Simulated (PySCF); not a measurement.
Property calculation of SiH3O3 (part 2 of 2)

SiH3O3, multiplicity 2, SMILES [O][SiH](O)O; CCSD/3-21G, UHF (PySCF 2.14.0). The geometry comes from this level: PBE0-D4/def2-TZVP.

## The program's output, continued
```
**** MO energy ****
                             alpha | beta                alpha | beta
MO #1   energy= -68.4045146395242  | -68.4051232229992  occ= 1 | 1
MO #2   energy= -20.5163312976409  | -20.4812847826099  occ= 1 | 1
MO #3   energy= -20.471965751331   | -20.4720209655946  occ= 1 | 1
MO #4   energy= -20.4613830189496  | -20.4613959791714  occ= 1 | 1
MO #5   energy= -6.20006804729335  | -6.20101382690153  occ= 1 | 1
MO #6   energy= -4.29732709832135  | -4.29845427892355  occ= 1 | 1
MO #7   energy= -4.29686040274364  | -4.29790817599419  occ= 1 | 1
MO #8   energy= -4.29672777376187  | -4.29747214757105  occ= 1 | 1
MO #9   energy= -1.39354202645276  | -1.38013513256838  occ= 1 | 1
MO #10  energy= -1.35624089313595  | -1.3455946668466   occ= 1 | 1
MO #11  energy= -1.34558192210198  | -1.21597808705333  occ= 1 | 1
MO #12  energy= -0.783342394566108 | -0.777494111426395 occ= 1 | 1
MO #13  energy= -0.713710140657791 | -0.711259514747121 occ= 1 | 1
MO #14  energy= -0.67015114441842  | -0.624404911866391 occ= 1 | 1
MO #15  energy= -0.637995355695777 | -0.590946231822035 occ= 1 | 1
MO #16  energy= -0.589404933227951 | -0.547001247576407 occ= 1 | 1
MO #17  energy= -0.558369601403952 | -0.536575310555652 occ= 1 | 1
MO #18  energy= -0.540255071557559 | -0.518256708839784 occ= 1 | 1
MO #19  energy= -0.531215816993835 | -0.491054859111719 occ= 1 | 1
MO #20  energy= -0.511284146738706 | -0.475926369483473 occ= 1 | 1
MO #21  energy= -0.48580593281834  | 0.0889441586754907 occ= 1 | 0
MO #22  energy= 0.20770406060152   | 0.216162022816274  occ= 0 | 0
MO #23  energy= 0.22226448143875   | 0.227258191710396  occ= 0 | 0
MO #24  energy= 0.248231254301209  | 0.25583296860955   occ= 0 | 0
MO #25  energy= 0.319578819252066  | 0.325472004004704  occ= 0 | 0
MO #26  energy= 0.324462464429273  | 0.360923410687336  occ= 0 | 0
MO #27  energy= 0.357033632678104  | 0.372908807793833  occ= 0 | 0
MO #28  energy= 0.427090433071524  | 0.427256101195427  occ= 0 | 0
MO #29  energy= 0.550213605596913  | 0.555890467257112  occ= 0 | 0
MO #30  energy= 0.618470539233907  | 0.617028903392577  occ= 0 | 0
MO #31  energy= 0.641633396673745  | 0.645619035225627  occ= 0 | 0
MO #32  energy= 1.23242644832246   | 1.2364416578587    occ= 0 | 0
MO #33  energy= 1.28303992248627   | 1.28416817190039   occ= 0 | 0
MO #34  energy= 1.3236644079921    | 1.33249782900741   occ= 0 | 0
MO #35  energy= 1.69162234658847   | 1.73182112008521   occ= 0 | 0
MO #36  energy= 1.72399949467512   | 1.78647576489606   occ= 0 | 0
MO #37  energy= 1.81291435156607   | 1.83580711671061   occ= 0 | 0
MO #38  energy= 1.87317266299287   | 1.89059602247529   occ= 0 | 0
MO #39  energy= 1.89645083232243   | 1.91967346686211   occ= 0 | 0
MO #40  energy= 1.91720453269749   | 1.92805478654638   occ= 0 | 0
MO #41  energy= 1.97309876791618   | 2.013920088588     occ= 0 | 0
MO #42  energy= 2.05139360320409   | 2.0748337768181    occ= 0 | 0
MO #43  energy= 2.10040766437123   | 2.10173442492614   occ= 0 | 0
MO #44  energy= 2.95587486625079   | 2.99559494672222   occ= 0 | 0
MO #45  energy= 3.0408092778909    | 3.04487782491286   occ= 0 | 0
MO #46  energy= 3.31506512572135   | 3.32624976080241   occ= 0 | 0

To work with the spin densities directly, `use mulliken_meta_spin()` only printing them here.

 ** Mulliken spin pop alpha/beta on meta-lowdin orthogonal AOs **
 ** Mulliken Spin Density (per AO)  **
spin_pop of  0 O 1s       -0.00001
spin_pop of  0 O 2s        0.01363
spin_pop of  0 O 3s       -0.00040
spin_pop of  0 O 2px       0.30319
spin_pop of  0 O 2py       0.57521
spin_pop of  0 O 2pz       0.12327
spin_pop of  0 O 3px      -0.00030
spin_pop of  0 O 3py      -0.00001
spin_pop of  0 O 3pz      -0.00039
spin_pop of  1 Si 1s        0.00000
spin_pop of  1 Si 2s        0.00000
spin_pop of  1 Si 3s       -0.01118
spin_pop of  1 Si 4s       -0.00054
spin_pop of  1 Si 2px       0.00000
spin_pop of  1 Si 2py      -0.00000
spin_pop of  1 Si 2pz       0.00000
spin_pop of  1 Si 3px      -0.01013
spin_pop of  1 Si 3py      -0.01865
spin_pop of  1 Si 3pz      -0.00972
spin_pop of  1 Si 4px      -0.00084
spin_pop of  1 Si 4py      -0.00035
spin_pop of  1 Si 4pz      -0.00025
spin_pop of  2 O 1s       -0.00000
spin_pop of  2 O 2s       -0.00061
spin_pop of  2 O 3s       -0.00005
spin_pop of  2 O 2px      -0.00042
spin_pop of  2 O 2py      -0.00141
spin_pop of  2 O 2pz       0.00370
spin_pop of  2 O 3px      -0.00007
spin_pop of  2 O 3py      -0.00002
spin_pop of  2 O 3pz       0.00003
spin_pop of  3 O 1s        0.00000
spin_pop of  3 O 2s        0.00024
spin_pop of  3 O 3s       -0.00002
spin_pop of  3 O 2px      -0.00214
spin_pop of  3 O 2py       0.00007
spin_pop of  3 O 2pz       0.00114
spin_pop of  3 O 3px      -0.00003
spin_pop of  3 O 3py      -0.00005
spin_pop of  3 O 3pz       0.00004
spin_pop of  4 H 1s        0.03745
spin_pop of  4 H 2s        0.00008
spin_pop of  5 H 1s       -0.00075
spin_pop of  5 H 2s       -0.00000
spin_pop of  6 H 1s        0.00027
spin_pop of  6 H 2s       -0.00001
 ** Mulliken Spin Density (per atom)  **
spin density of  0 O =      1.01418
spin density of  1 Si =     -0.05165
spin density of  2 O =      0.00117
spin density of  3 O =     -0.00074
spin density of  4 H =      0.03752
spin density of  5 H =     -0.00075
spin density of  6 H =      0.00027
 ** Mulliken pop alpha/beta on meta-lowdin orthogonal AOs **
 ** Mulliken pop       alpha | beta **
pop of  0 O 1s        0.99992 | 0.99993
pop of  0 O 2s        0.91738 | 0.90374
pop of  0 O 3s        0.00119 | 0.00160
pop of  0 O 2px       0.90584 | 0.60265
pop of  0 O 2py       0.94358 | 0.36837
pop of  0 O 2pz       0.95619 | 0.83292
pop of  0 O 3px       0.00081 | 0.00112
pop of  0 O 3py       0.00079 | 0.00079
pop of  0 O 3pz       0.00036 | 0.00075
pop of  1 Si 1s        0.99999 | 0.99999
pop of  1 Si 2s        0.99987 | 0.99986
pop of  1 Si 3s        0.41418 | 0.42536
pop of  1 Si 4s        0.00688 | 0.00743
pop of  1 Si 2px       0.99983 | 0.99983
pop of  1 Si 2py       0.99991 | 0.99991
pop of  1 Si 2pz       0.99986 | 0.99985
pop of  1 Si 3px       0.26516 | 0.27529
pop of  1 Si 3py       0.32769 | 0.34634
pop of  1 Si 3pz       0.24662 | 0.25634
pop of  1 Si 4px       0.01177 | 0.01261
pop of  1 Si 4py       0.01161 | 0.01196
pop of  1 Si 4pz       0.00949 | 0.00975
pop of  2 O 1s        0.99992 | 0.99992
pop of  2 O 2s        0.81209 | 0.81270
pop of  2 O 3s        0.00147 | 0.00151
pop of  2 O 2px       0.73261 | 0.73302
pop of  2 O 2py       0.90593 | 0.90734
pop of  2 O 2pz       0.89620 | 0.89249
pop of  2 O 3px       0.00064 | 0.00071
pop of  2 O 3py       0.00120 | 0.00121
pop of  2 O 3pz       0.00160 | 0.00157
pop of  3 O 1s        0.99992 | 0.99992
pop of  3 O 2s        0.81532 | 0.81509
pop of  3 O 3s        0.00149 | 0.00151
pop of  3 O 2px       0.87826 | 0.88040
pop of  3 O 2py       0.94935 | 0.94928
pop of  3 O 2pz       0.70951 | 0.70836
pop of  3 O 3px       0.00155 | 0.00157
pop of  3 O 3py       0.00151 | 0.00156
pop of  3 O 3pz       0.00068 | 0.00064
pop of  4 H 1s        0.59006 | 0.55261
pop of  4 H 2s        0.00181 | 0.00173
pop of  5 H 1s        0.33411 | 0.33485
pop of  5 H 2s        0.00552 | 0.00553
pop of  6 H 1s        0.33487 | 0.33460
pop of  6 H 2s        0.00548 | 0.00548
In total            21.00000 | 20.00000
 ** Mulliken atomic charges   ( Nelec_alpha | Nelec_beta ) **
charge of  0O =     -0.43793  (     4.72606      3.71187 )
charge of  1Si =      1.36261  (     6.29287      6.34452 )
charge of  2O =     -0.70211  (     4.35164      4.35047 )
charge of  3O =     -0.71593  (     4.35759      4.35833 )
charge of  4H =     -0.14620  (     0.59186      0.55434 )
charge of  5H =      0.31999  (     0.33963      0.34038 )
charge of  6H =      0.31957  (     0.34035      0.34008 )
Dipole moment(X, Y, Z, Debye):  0.84025,  0.25033, -2.14643
Traceless quadrupole moment (Debye*A):

cycle = 1  norm(lambda1,lambda2) = 0.0154661
cycle = 2  norm(lambda1,lambda2) = 0.0040968
cycle = 3  norm(lambda1,lambda2) = 0.0021401
cycle = 4  norm(lambda1,lambda2) = 0.000804719
cycle = 5  norm(lambda1,lambda2) = 0.000298262
cycle = 6  norm(lambda1,lambda2) = 0.000142516
cycle = 7  norm(lambda1,lambda2) = 7.31247e-05
cycle = 8  norm(lambda1,lambda2) = 2.5463e-05
cycle = 9  norm(lambda1,lambda2) = 1.66297e-05
cycle = 10  norm(lambda1,lambda2) = 1.37654e-05
cycle = 11  norm(lambda1,lambda2) = 1.25141e-05
cycle = 12  norm(lambda1,lambda2) = 1.1678e-05
cycle = 13  norm(lambda1,lambda2) = 1.07945e-05
cycle = 14  norm(lambda1,lambda2) = 9.34941e-06
cycle = 15  norm(lambda1,lambda2) = 6.76686e-06
cycle = 16  norm(lambda1,lambda2) = 4.45269e-06
cycle = 17  norm(lambda1,lambda2) = 3.15466e-06
cycle = 18  norm(lambda1,lambda2) = 2.35575e-06
cycle = 19  norm(lambda1,lambda2) = 1.72429e-06
cycle = 20  norm(lambda1,lambda2) = 1.16149e-06
cycle = 21  norm(lambda1,lambda2) = 7.63344e-07
```

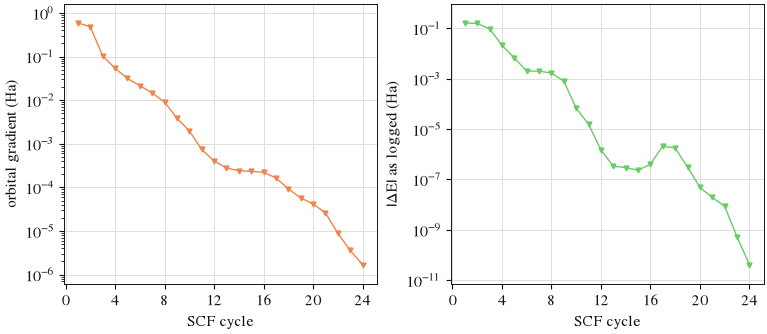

Figure 1. Convergence of the self-consistent field: orbital gradient and size of the energy change against the SCF cycle. The residual falls at every step.

```
Dipole moment(X, Y, Z, Debye):  0.92682,  0.22259, -2.03492
```

This output came from the following input.

## Input file (calc.py)
```python
from pyscf import gto, cc

molecule = gto.M(
    atom=[
    ('O', (-1.574100, -0.944300, 0.000300)),
    ('Si', (-0.294400, 0.091400, 0.191600)),
    ('O', (0.802600, -0.313200, 1.317400)),
    ('O', (0.528900, 0.254900, -1.211400)),
    ('H', (-1.048200, 1.278500, 0.661900)),
    ('H', (1.628500, -0.696500, 1.017400)),
    ('H', (0.018000, 0.261100, -2.022700)),
],
    spin=1,
    verbose=4,
    basis='3-21g',
    max_memory=1860,
)

calc0 = molecule.UHF()
calc0.conv_tol = 1e-10
calc0.kernel()
if not calc0.converged:
    calc0 = calc0.newton().run(calc0.mo_coeff, calc0.mo_occ)

mycc = cc.CCSD(calc0)
mycc.kernel()
energy = mycc.e_tot
print(f'total energy: {energy:.8f} hartree')
calc0.analyze()
quad = calc0.quad_moment()
dm_corr = mycc.make_rdm1(ao_repr=True)
dip_corr = calc0.dip_moment(molecule, dm_corr)
```

Command:
```bash
OMP_NUM_THREADS=1 python calc.py
```

## Results in brief

- outcome: converged
- total energy: −512.961302 hartree
- SCF energy: −512.568854 hartree
- correlation energy: −0.392447 hartree
- basis functions: 46
- T1 diagnostic: 0.011
- ⟨S²⟩: 0.753
- hardware: 1 thread of Arm Neoverse V1, 24 GiB of memory available, shared host
- wall time: 59 s
- peak memory: 0.31 GiB

Also noted for this run: the logged alpha LUMO, the gap or both are in doubt.
